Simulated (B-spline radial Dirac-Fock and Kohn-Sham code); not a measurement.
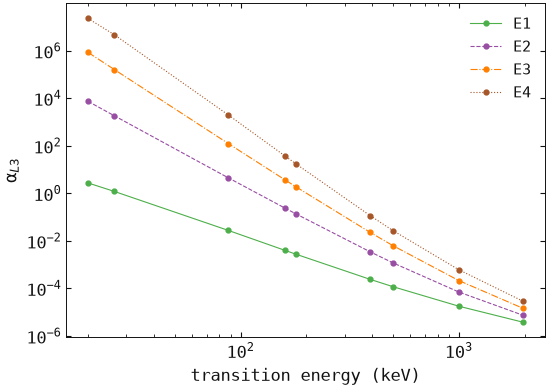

Fig. 1. L3-subshell internal conversion coefficients against transition energy, at the marked points and joined by straight lines (also across edges). The figure is for astatine (Z = 85). Method: a Dirac–Hartree–Slater potential of the neutral atom, no hole, surface-current nucleus (computed with a radial B-spline solver).

E1 goes from 2.73 at 20.0 keV to 3.76 × 10⁻⁶ at 1970 keV; E2 goes from 7420 at 20.0 keV to 7.36 × 10⁻⁶ at 1970 keV; E3 goes from 850000 at 20.0 keV to 1.44 × 10⁻⁵ at 1970 keV; E4 goes from 2.28 × 10⁷ at 20.0 keV to 2.86 × 10⁻⁵ at 1970 keV.
